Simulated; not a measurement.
# HfB4C: a trial structure relaxed, part 2 of 3

Where does this trial cell of HfB4C go when cell and atoms are let free?

DFT PBE, scalar-relativistic, plane waves, PAW. The steps go on from the part before.

## (3) Coarse relaxation

File input.yaml:

```yaml
crystal:
  lattice:
    - [3.28392434, 0.0, 0.0]
    - [-1.64196217, 2.84396191, 0.0]
    - [0.0, 0.0, 6.58094844]
  atoms:
    - { symbol: Hf, position: [0.0, 0.0, 0.0] }
    - { symbol: B, position: [0.0, 0.0, 0.26919542] }
    - { symbol: B, position: [0.0, 0.0, 0.73080458] }
    - { symbol: B, position: [0.33333333, 0.66666667, 0.5] }
    - { symbol: B, position: [0.66666667, 0.33333333, 0.5] }
    - { symbol: C, position: [0.0, 0.0, 0.5] }
basis:
  ecutwfc: 420
kpoints:
  mp_grid: { grid: [6, 6, 4] }
hamiltonian:
  xc: pbe
scf:
  occupations: { method: gaussian, width: 0.1 }
  lower_state_search: "off"
output:
  forces: true
  stress: true
  eigenvalues: true
relax:
  adjacent_minimum: "off"
  f_tol: 0.04
  max_steps: 70
  cell: { stress_tol: 0.4 }
```

Command:

```bash
dft run input.yaml --threads 1 --pin off --max-ram 2560MiB --backend cpu --events-out ev --progress --plain --runs-dir out
```

Log:

```text
Warning: RAYON_NUM_THREADS=1 ignored (pool sized by the plan → 1); use --threads N
Engine: dft, x86_64-unknown-linux-gnu
Pseudopotentials: kind: paw
Pseudopotential: Hf, paw, valence charge 26, recommended cutoff 420 eV (normal), Hf.paw
Pseudopotential: B, paw, valence charge 3, recommended cutoff 420 eV (normal), B.paw
Pseudopotential: C, paw, valence charge 4, recommended cutoff 420 eV (normal), C.paw
Functional definition: PBE
  parameter kappa = 0.804
  parameter beta = 0.06672455060314922
  exchange = pbe_x(kappa = kappa, mu = beta*pi^2/3)
  correlation = pbe_c(beta = beta)
Crystal: 6 atoms, lattice volume = 61.462 Å³
Basis set: ecut = 420 eV, 1221 PW (Γ), exchange–correlation on 48×48×90 points (8 copies of the dense FFT grid, shifted against one another)
Bands: 27, of which v1, the nominal top of the filled ones, is band 21 counted from 1 (20 counted from 0)
Symmetry: 24 space group operations
Space group: P6/mmm (ITA 191), of the structure as read, at distance tolerance 3.9e-5 Å
k-points: 21 of 144
Non-local potential: Hf, projectors of the file, l = 0: 3, l = 1: 2, l = 2: 2, l = 3: 3
Non-local potential: B, projectors of the file, l = 0: 2, l = 1: 2, l = 2: 1
Non-local potential: C, projectors of the file, l = 0: 2, l = 1: 2, l = 2: 1
PAW form: soft (Blöchl's): semilocal exchange-correlation on the pseudo side does not see the compensation charge
PAW one-centre angular grid: Hf, 590 points (default); XC on 64 Gauss nodes
PAW one-centre angular grid: B, 110 points (default); XC on 64 Gauss nodes
PAW one-centre angular grid: C, 110 points (default); XC on 64 Gauss nodes
Initial density: superposition of atomic densities (neutral atoms: chi_scale 0, normalization atom), corrected by the library's trained network
Initial wavefunctions: pseudopotential atomic-orbital guess
Functional: x = pbe(κ = 0.804, μ = 0.2195149727645171), c = pbe(β = 0.06672455060314922)
SCF iter   1: F=—  HF=-16580.672661 eV  |F-HF|=—  |Δ(HF+E_count)|=         —  Δρ=3.89e-2  dr2=4.77e0  ethr=1.77e-3  ⟨swp⟩=5.2  Hψ=2227  notcnv=0
preconditioner: auto → Kerker (q_TF=auto, 2.561 Å⁻¹)  [metal: Δε(μ)=0.017 eV  Ē_g=10.397 eV  σ=0.100 eV  W_gap=0.09  n_scr=22 (ndim 8)  ℏωp=27.6 eV  f_vac=0.000  D(μ)=3.80/eV (n_scr^D=36)]
SCF iter   2: F=—  HF=-16580.183771 eV  |F-HF|=—  |Δ(HF+E_count)|=   4.89e-1  Δρ=1.73e-2  dr2=7.21e-1  ethr=1.77e-3  ⟨swp⟩=2.5  Hψ=884  notcnv=0  defer=23
SCF iter   3: F=—  HF=-16580.106096 eV  |F-HF|=—  |Δ(HF+E_count)|=   7.77e-2  Δρ=6.57e-3  dr2=3.29e-2  ethr=1.72e-3  ⟨swp⟩=3.0  Hψ=997  notcnv=0  defer=22
SCF iter   4: F=—  HF=-16580.093811 eV  |F-HF|=—  |Δ(HF+E_count)|=   1.23e-2  Δρ=3.27e-3  dr2=7.44e-3  ethr=7.82e-5  ⟨swp⟩=2.1  Hψ=1041  notcnv=0  defer=20
SCF iter   5: F=—  HF=-16580.092465 eV  |F-HF|=—  |Δ(HF+E_count)|=   1.35e-3  Δρ=1.66e-3  dr2=7.51e-3  ethr=1.77e-5  ⟨swp⟩=2.0  Hψ=868  notcnv=0  defer=20
SCF iter   6: F=—  HF=-16580.091855 eV  |F-HF|=—  |Δ(HF+E_count)|=   6.10e-4  Δρ=1.11e-3  dr2=2.14e-3  ethr=1.77e-5  ⟨swp⟩=2.0  Hψ=679  notcnv=0  defer=20
SCF iter   7: F=—  HF=-16580.091715 eV  |F-HF|=—  |Δ(HF+E_count)|=   1.40e-4  Δρ=6.41e-4  dr2=8.10e-4  ethr=5.09e-6  ⟨swp⟩=1.1  Hψ=547  notcnv=0  defer=20
SCF iter   8: F=—  HF=-16580.091643 eV  |F-HF|=—  |Δ(HF+E_count)|=   7.14e-5  Δρ=2.69e-4  dr2=1.41e-4  ethr=1.93e-6  ⟨swp⟩=1.0  Hψ=545  notcnv=0  defer=20
SCF iter   9: F=—  HF=-16580.091631 eV  |F-HF|=—  |Δ(HF+E_count)|=   1.25e-5  Δρ=4.20e-5  dr2=3.37e-6  ethr=3.35e-7  ⟨swp⟩=1.3  Hψ=554  notcnv=0  defer=20
SCF iter  10: F=—  HF=-16580.091660 eV  |F-HF|=—  |Δ(HF+E_count)|=   2.90e-5  Δρ=8.02e-6  dr2=4.14e-8  ethr=2.38e-10  ⟨swp⟩=8.1  Hψ=2676  notcnv=0
SCF iter  11: F=-16580.091660 eV  HF=-16580.091660 eV  |F-HF|=6.77e-10  |Δ(HF+E_count)|=   1.02e-8  Δρ=1.17e-6  dr2=6.34e-10  ethr=9.86e-11  ⟨swp⟩=2.7  Hψ=2004  notcnv=0
SCF 1 converged in 11 iterations: F = -16580.091660 eV  dr2 = 6.34e-10
relax step   1: F+E_penalty+E_count = -16580.09165966 eV  Δ(F+E_penalty+E_count) = +0.000e0 eV  max|allowed force component| = 7.378e0 eV/Å  Δτ_max = 0.0000 Å  P = +28.018 GPa  Ω = 61.462 Å³  (11 SCF iters, dr2 threshold 1.00e-7 eV, accepted)
Crystal: 6 atoms, lattice volume = 64.957 Å³
Basis set: ecut = 420 eV, 1283 PW (Γ), exchange–correlation on 48×48×90 points (8 copies of the dense FFT grid, shifted against one another)
Initial density: handed on by an earlier stage of this run
Initial wavefunctions: those handed on with the density
SCF iter   1: F=—  HF=-16582.603189 eV  |F-HF|=—  |Δ(HF+E_count)|=         —  Δρ=2.90e-2  dr2=2.12e0  ethr=3.10e-3  ⟨swp⟩=6.4  Hψ=2298  notcnv=0
preconditioner: auto → Kerker (q_TF=auto, 2.537 Å⁻¹)  [metal: Δε(μ)=0.006 eV  Ē_g=10.373 eV  σ=0.100 eV  W_gap=0.04  n_scr=22 (ndim 8)  ℏωp=26.9 eV  f_vac=0.000  D(μ)=4.65/eV (n_scr^D=48)]
SCF iter   2: F=—  HF=-16582.437194 eV  |F-HF|=—  |Δ(HF+E_count)|=   1.66e-1  Δρ=1.46e-2  dr2=9.76e-2  ethr=3.10e-3  ⟨swp⟩=1.7  Hψ=760  notcnv=0  defer=7
SCF iter   3: F=—  HF=-16582.420092 eV  |F-HF|=—  |Δ(HF+E_count)|=   1.71e-2  Δρ=7.15e-3  dr2=3.56e-2  ethr=2.32e-4  ⟨swp⟩=2.2  Hψ=902  notcnv=0  defer=24
SCF iter   4: F=—  HF=-16582.416454 eV  |F-HF|=—  |Δ(HF+E_count)|=   3.64e-3  Δρ=2.47e-3  dr2=4.55e-3  ethr=8.47e-5  ⟨swp⟩=2.0  Hψ=864  notcnv=0  defer=24
SCF iter   5: F=—  HF=-16582.414075 eV  |F-HF|=—  |Δ(HF+E_count)|=   2.38e-3  Δρ=7.87e-4  dr2=6.24e-4  ethr=1.08e-5  ⟨swp⟩=2.6  Hψ=966  notcnv=0  defer=24
SCF iter   6: F=—  HF=-16582.414075 eV  |F-HF|=—  |Δ(HF+E_count)|=   6.48e-7  Δρ=2.48e-4  dr2=5.15e-5  ethr=1.48e-6  ⟨swp⟩=2.2  Hψ=759  notcnv=0  defer=24
SCF iter   7: F=—  HF=-16582.414058 eV  |F-HF|=—  |Δ(HF+E_count)|=   1.67e-5  Δρ=5.38e-5  dr2=1.61e-6  ethr=1.23e-7  ⟨swp⟩=2.0  Hψ=903  notcnv=0  defer=24
SCF iter   8: F=-16582.414058 eV  HF=-16582.414058 eV  |F-HF|=1.56e-8  |Δ(HF+E_count)|=   9.32e-9  Δρ=1.20e-5  dr2=1.04e-7  ethr=1.43e-9  ⟨swp⟩=8.9  Hψ=2751  notcnv=0
SCF 2 converged in 8 iterations: F = -16582.414058 eV  dr2 = 1.04e-7
relax step   2: F+E_penalty+E_count = -16582.41405787 eV  Δ(F+E_penalty+E_count) = -2.322e0 eV  max|allowed force component| = 6.166e0 eV/Å  Δτ_max = 0.0685 Å  P = +23.244 GPa  Ω = 64.957 Å³  energy of the carried Pulay correction = -4.948e-3 eV  (8 SCF iters, dr2 threshold 6.00e-7 eV, accepted)
Crystal: 6 atoms, lattice volume = 67.733 Å³
Basis set: ecut = 420 eV, 1345 PW (Γ), exchange–correlation on 48×48×90 points (8 copies of the dense FFT grid, shifted against one another)
SCF iter   1: F=—  HF=-16584.503078 eV  |F-HF|=—  |Δ(HF+E_count)|=         —  Δρ=2.49e-2  dr2=1.53e0  ethr=3.10e-3  ⟨swp⟩=7.0  Hψ=2394  notcnv=0
preconditioner: auto → Kerker (q_TF=auto, 2.519 Å⁻¹)  [metal: Δε(μ)=0.028 eV  Ē_g=10.531 eV  σ=0.100 eV  W_gap=0.16  n_scr=22 (ndim 8)  ℏωp=26.3 eV  f_vac=0.000  D(μ)=4.55/eV (n_scr^D=50)]
SCF iter   2: F=—  HF=-16584.394823 eV  |F-HF|=—  |Δ(HF+E_count)|=   1.08e-1  Δρ=1.14e-2  dr2=6.33e-2  ethr=3.10e-3  ⟨swp⟩=1.4  Hψ=753  notcnv=0  defer=6
SCF iter   3: F=—  HF=-16584.383514 eV  |F-HF|=—  |Δ(HF+E_count)|=   1.13e-2  Δρ=5.56e-3  dr2=2.31e-2  ethr=1.51e-4  ⟨swp⟩=2.3  Hψ=928  notcnv=0  defer=25
SCF iter   4: F=—  HF=-16584.378264 eV  |F-HF|=—  |Δ(HF+E_count)|=   5.25e-3  Δρ=2.61e-3  dr2=3.33e-3  ethr=5.49e-5  ⟨swp⟩=2.0  Hψ=884  notcnv=0  defer=25
SCF iter   5: F=—  HF=-16584.377656 eV  |F-HF|=—  |Δ(HF+E_count)|=   6.07e-4  Δρ=6.54e-4  dr2=2.92e-4  ethr=7.93e-6  ⟨swp⟩=2.1  Hψ=864  notcnv=0  defer=25
SCF iter   6: F=—  HF=-16584.377723 eV  |F-HF|=—  |Δ(HF+E_count)|=   6.65e-5  Δρ=1.62e-4  dr2=1.82e-5  ethr=6.95e-7  ⟨swp⟩=2.6  Hψ=1081  notcnv=0  defer=24
SCF iter   7: F=—  HF=-16584.377718 eV  |F-HF|=—  |Δ(HF+E_count)|=   4.57e-6  Δρ=4.42e-5  dr2=1.88e-6  ethr=4.34e-8  ⟨swp⟩=2.8  Hψ=1045  notcnv=0  defer=24
SCF iter   8: F=-16584.377718 eV  HF=-16584.377718 eV  |F-HF|=8.59e-8  |Δ(HF+E_count)|=   3.31e-7  Δρ=8.73e-6  dr2=6.19e-8  ethr=1.43e-9  ⟨swp⟩=9.1  Hψ=2822  notcnv=0
the search or the solves at the SCF's close seem to have found levels that the self-consistency loop had missed (the run counts 2). By its estimate they hold under 1e-12 electrons; where the run keeps them, the occupations were computed again with them
SCF 3 converged in 8 iterations: F = -16584.377718 eV  dr2 = 6.19e-8
relax step   3: F+E_penalty+E_count = -16584.37771832 eV  Δ(F+E_penalty+E_count) = -1.964e0 eV  max|allowed force component| = 1.610e0 eV/Å  Δτ_max = 0.0998 Å  P = +15.658 GPa  Ω = 67.733 Å³  energy of the carried Pulay correction = -8.688e-3 eV  (8 SCF iters, dr2 threshold 6.00e-7 eV, accepted)
[... 12 lines left out ...]
relax step   4: F+E_penalty+E_count = -16585.03958178 eV  Δ(F+E_penalty+E_count) = -6.619e-1 eV  max|allowed force component| = 1.522e-1 eV/Å  Δτ_max = 0.0390 Å  P = +5.153 GPa  Ω = 70.764 Å³  energy of the carried Pulay correction = -1.259e-2 eV  (7 SCF iters, dr2 threshold 6.00e-7 eV, accepted)
[... 12 lines left out ...]
relax step   5: F+E_penalty+E_count = -16585.15023049 eV  Δ(F+E_penalty+E_count) = -1.106e-1 eV  max|allowed force component| = 1.963e-1 eV/Å  Δτ_max = 0.0046 Å  P = +0.599 GPa  Ω = 71.949 Å³  energy of the carried Pulay correction = -1.407e-2 eV  (7 SCF iters, dr2 threshold 6.00e-7 eV, accepted)
[... 12 lines left out ...]
relax step   6: F+E_penalty+E_count = -16585.15621289 eV  Δ(F+E_penalty+E_count) = -5.982e-3 eV  max|allowed force component| = 1.542e-3 eV/Å  Δτ_max = 0.0068 Å  P = +0.096 GPa  Ω = 72.084 Å³  energy of the carried Pulay correction = -1.424e-2 eV  (6 SCF iters, dr2 threshold 6.00e-7 eV, accepted)
[... 11 lines left out ...]
relax step   7: F+E_penalty+E_count = -16585.21201444 eV  Δ(F+E_penalty+E_count) = -5.580e-2 eV  max|allowed force component| = 6.727e-3 eV/Å  Δτ_max = 0.0000 Å  P = +0.798 GPa  Ω = 72.084 Å³  stress off target by 1.95e0 GPa  SCF on the basis re-selected at this cell (its energy is not comparable with the rows above)  (6 SCF iters)
[... 12 lines left out ...]
relax step   8: F+E_penalty+E_count = -16585.21336806 eV  Δ(F+E_penalty+E_count) = -1.354e-3 eV  max|allowed force component| = 3.902e-3 eV/Å  Δτ_max = 0.0014 Å  P = +0.087 GPa  Ω = 72.384 Å³  energy of the carried Pulay correction = -4.032e-4 eV  (6 SCF iters, dr2 threshold 6.00e-7 eV, accepted)
iter 1 solved again at ethr=4.03e-8 eV; its pass at ethr=3.10e-3 eV (dr2=1.69e-5 eV) is discarded
SCF iter   1: F=—  HF=-16585.213698 eV  |F-HF|=—  |Δ(HF+E_count)|=         —  Δρ=1.58e-5  dr2=3.91e-8  ethr=4.03e-8  ⟨swp⟩=3.7  Hψ=3835  notcnv=0
preconditioner: auto → Resta (q_TF=auto, 2.492 Å⁻¹)  ε∞=6.7  [insulator: Δε(μ)=0.153 eV  Ē_g=10.645 eV  σ=0.100 eV  W_gap=0.62  n_scr=24 (ndim 8)  ℏωp=25.4 eV  f_vac=0.000  D(μ)=2.18/eV (n_scr^D=10)  ε∞_Penn≈6.7]
SCF iter   2: F=—  HF=-16585.213708 eV  |F-HF|=—  |Δ(HF+E_count)|=   9.16e-6  Δρ=8.90e-6  dr2=1.41e-8  ethr=9.32e-11  ⟨swp⟩=2.5  Hψ=1076  notcnv=0
SCF iter   3: F=—  HF=-16585.213708 eV  |F-HF|=—  |Δ(HF+E_count)|=   2.51e-8  Δρ=4.74e-6  dr2=4.76e-9  ethr=3.35e-11  ⟨swp⟩=2.7  Hψ=1044  notcnv=0
iter 4 did not close the SCF: its close was put off for the readings that it lacked (scf_convergence_deferred on its scf_iter line)
SCF iter   4: F=-16585.213708 eV  HF=-16585.213708 eV  |F-HF|=8.00e-11  |Δ(HF+E_count)|=   1.02e-8  Δρ=5.93e-7  dr2=2.73e-10  ethr=1.13e-11  ⟨swp⟩=2.0  Hψ=913  notcnv=0
iter 5 did not close the SCF: its close was put off for the readings that it lacked (scf_convergence_deferred on its scf_iter line)
SCF iter   5: F=-16585.213708 eV  HF=-16585.213708 eV  |F-HF|=1.09e-11  |Δ(HF+E_count)|=  1.09e-10  Δρ=1.78e-7  dr2=2.28e-11  ethr=1.00e-12  ⟨swp⟩=2.0  Hψ=683  notcnv=0
SCF iter   6: F=-16585.213708 eV  HF=-16585.213708 eV  |F-HF|=3.64e-12  |Δ(HF+E_count)|=  1.09e-11  Δρ=2.85e-8  dr2=3.44e-13  ethr=1.00e-12  ⟨swp⟩=2.2  Hψ=1497  notcnv=0
SCF 9 converged in 6 iterations: F = -16585.213708 eV  dr2 = 3.44e-13
relax step   9: F+E_penalty+E_count = -16585.21370764 eV  Δ(F+E_penalty+E_count) = -3.396e-4 eV  max|allowed force component| = 3.939e-3 eV/Å  Δτ_max = 0.0000 Å  P = +0.087 GPa  Ω = 72.384 Å³  stress off target by 8.71e-2 GPa  SCF on the basis re-selected at this cell (its energy is not comparable with the rows above)  (6 SCF iters)
basis re-selected at this cell: Δ(F+E_penalty+E_count) = -3.396e-4 eV, ΔP = -0.000 GPa vs the last step (what re-selecting the basis moved, of the pressure what is left beyond the Pulay correction that the steps carried, after the strain that the cell walked since its last selection, with what the two solves' SCF thresholds leave and, on support functions, any second-order correction that the steps lacked; it is no measure of the basis error at this ecutwfc). This SCF's stress stands 8.71e-2 GPa from its target on what of the cell is left free (relax.cell.stress_tol is 4.00e-1 GPa) and its largest allowed force component is 3.94e-3 eV/Å (relax.f_tol is 4.00e-2 eV/Å): within both
SCF converged after 6 iterations
Free energy (F): -16585.213708 eV
Harris-Foulkes:  -16585.213708 eV  (|F-HF|=3.64e-12)
Internal energy: -16585.202814 eV  (E = F + TS)
E sigma→0 (E₀):  -16585.208261 eV
Entropy (-TS):   -0.010893 eV (-1.816 meV/atom)
Fermi energy:    10.427413 eV
--- Per-component energies (eV) ---
  E_band       = -155.110922
  E_kinetic    = 685.875767
  E_local      = -7799.613253  (includes V_loc(G=0)·N_el)
  E_nonlocal   = -1164.537764
  E_hartree    = 3592.573737
  E_xc         = -469.834163
  E_vxc        = -469.289518  (∫ρ·V_xc dr)
  E_paw        = -7339.546389  (= ΣΔE_a)
  E_vpaw       = 1407.306360  (= ΣTr[D̂ρ^β])
  E_aug_tail   = -0.000005  (compensation charges beyond the density's cutoff)
  E_ewald      = -4090.120745
  E_smearing   = -0.010893  (= −TS)
  E_closure    = 0.000000  (closes the sum)
  Σ components = -16585.213708   (vs F -16585.213708, Δ=0.00e0)
--- Forces (eV/Å), atoms counted from 1 ---
  atom   1  Hf     0.00000000     0.00000000     0.00000000
  atom   2  B      0.00000000     0.00000000    -0.00393875
  atom   3  B     -0.00000000     0.00000000     0.00393875
  atom   4  B      0.00000000    -0.00000000     0.00000000
  atom   5  B     -0.00000000     0.00000000    -0.00000000
  atom   6  C     -0.00000000     0.00000000     0.00000000
  max |Σ_I F_I| component: 1.48e-16 eV/Å
--- Stress (GPa, compression-positive) ---
        0.087139       0.000000       0.000000
        0.000000       0.087139       0.000000
        0.000000       0.000000       0.085906
  P = ⅓ Tr σ = 0.0867 GPa (0.867 kbar)
--- Band table (eV; the first three rows and the last of 21) ---
  k-point 0: bands = ["-51.6198", "-20.1568", "-20.0914", "-20.0914", "-7.5285", "-1.6692", "-1.6067", "-1.5923", "-1.5923", "-1.5098", "-1.5066", "-1.5066", "-0.5187", "3.9575", "4.9459", "4.9459", "7.2194", "7.4435", "8.0259", "8.0259", "8.3985", "12.1088", "12.1088", "12.2978", "12.8388", "12.8388", "13.9883"]
  k-point 1: bands = ["-51.6198", "-20.1568", "-20.0914", "-20.0914", "-7.5274", "-1.6692", "-1.6067", "-1.5923", "-1.5923", "-1.5089", "-1.5066", "-1.5066", "-0.5563", "4.2620", "4.9444", "4.9444", "6.5287", "7.7196", "8.0261", "8.0261", "8.4003", "12.0855", "12.1075", "12.1075", "13.0649", "13.0649", "14.7039"]
  k-point 2: bands = ["-51.6198", "-20.1568", "-20.0914", "-20.0914", "-7.5262", "-1.6692", "-1.6067", "-1.5923", "-1.5923", "-1.5079", "-1.5066", "-1.5066", "-0.5926", "4.7403", "4.9428", "4.9428", "5.8619", "7.8070", "8.0263", "8.0263", "8.4017", "11.9638", "12.1062", "12.1062", "13.7081", "13.7081", "13.7222"]
  k-point 20: bands = ["-51.5907", "-20.3946", "-20.3946", "-20.0883", "-5.1346", "-1.6585", "-1.6231", "-1.5851", "-1.5851", "-1.5233", "-1.5233", "-1.4913", "-0.8925", "-0.8925", "1.6773", "7.4481", "7.4481", "7.4893", "8.7626", "10.0838", "10.0838", "10.8225", "10.8225", "11.5477", "13.8649", "13.8649", "15.1174"]
--- Relaxed structure (7 steps of the walk, 7 accepted, 2 SCFs on fresh bases) ---
  F+E_penalty+E_count = -16585.21370764 eV   max|allowed force component| = 3.939e-3 eV/Å   (the final SCF, on the basis selected at the relaxed cell)
  cell:  # Å, volume = 72.3842 Å³
    - [3.270370925703975, -4.407217872516141e-34, 0.0]
    - [-1.6351854628519875, 2.8322243014576736, 0.0]
    - [0.0, 0.0, 7.81482742764588]
  atoms:
    - { symbol: Hf, position: [-1.321839561841392e-34, -2.809908177824089e-35, 0.0] }
    - { symbol: B, position: [3.166429818418729e-35, -7.183489107324349e-35, 0.3026405434792068] }
    - { symbol: B, position: [-3.517116704922785e-35, -1.028732073471163e-34, 0.6973594565207932] }
    - { symbol: B, position: [0.3333333333333333, 0.6666666666666666, 0.5] }
    - { symbol: B, position: [0.6666666666666666, 0.3333333333333333, 0.5] }
    - { symbol: C, position: [-5.290121913526549e-37, -4.855615386783888e-35, 0.5] }
```

Run time: 29 s. Hardware: 1 thread of Intel Xeon at 2.70GHz, shared host; peak memory 0.4 GiB.

The steps of the relaxation:

```csv
step,E - E(step 1) (eV/cell),largest force component (eV/Å),pressure (GPa),volume (Å³)
1,0.0000,7.3778,28.02,61.46
2,-2.3224,6.1656,23.24,64.96
3,-4.2861,1.6095,15.66,67.73
4,-4.9479,0.1522,5.15,70.76
5,-5.0586,0.1963,0.60,71.95
6,-5.0646,0.0015,0.10,72.08
7,-5.1204,0.0067,0.80,72.08
8,-5.1217,0.0039,0.09,72.38
9,-5.1220,0.0039,0.09,72.38
```

Step 1 is the start. Steps 7, 9 each repeat the geometry before them on a plane-wave basis chosen anew, so the energy can jump there without any move.

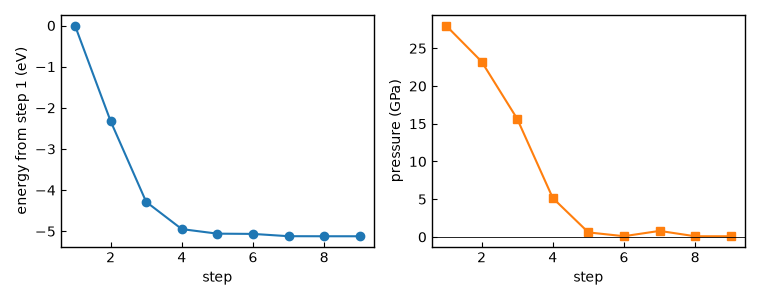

Energy and pressure along the relaxation.

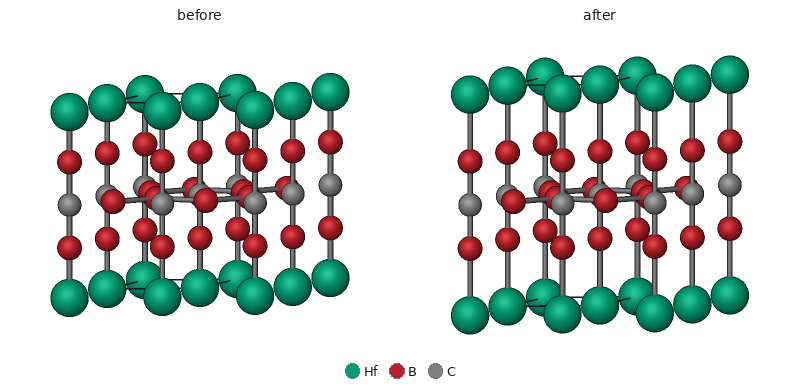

The structure before (left) and after (right) the relaxation, drawn at the same scale.

|  | before | after | change |
| --- | --- | --- | --- |
| a (Å) | 3.284 | 3.270 | -0.4 % |
| b (Å) | 3.284 | 3.270 | -0.4 % |
| c (Å) | 6.581 | 7.815 | +18.7 % |
| volume (Å³/atom) | 10.24 | 12.06 | +17.8 % |
| shortest distance (Å) | 1.519 | 1.542 | +1.5 % |
| space group (0.01 Å) | P6/mmm | P6/mmm | same |

Forces and stress were held to the start's 24 operations: a distortion of lower symmetry was not tested.

(Continued in part 3 of 3.)
